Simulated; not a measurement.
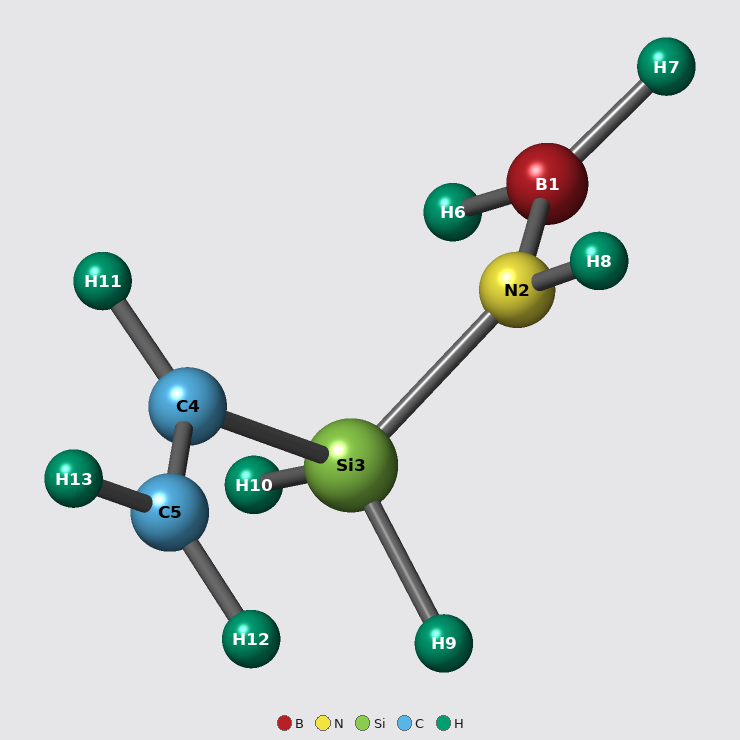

Sticks follow a distance rule. Harmonic vibrations computed with RKS PBE0-D4/def2-TZVP at a stationary point of the same level.

Question: How many imaginary frequencies does it have?

Answer: A minimum: no imaginary frequency, and the lowest mode lies at 57 cm⁻¹.

Question: How many vibrational modes are there, and where do they lie?

Answer: 33 modes: 57, 80, 181, 269, 296, 351, 502, 622, 689, 748, 760, 816, 882, 939, 969, 1010, 1017, 1022, 1049, 1172, 1277, 1291, 1408, 1441, 1670, 2207, 2247, 2566, 2647, 3128, 3141, 3212, 3585 cm⁻¹.

Timing: the PBE0-D4/def2-TZVP vibrational analysis behind this (13 atoms in its input) took 5 min of wall time on 4 threads (processor not recorded). The program was a development build.
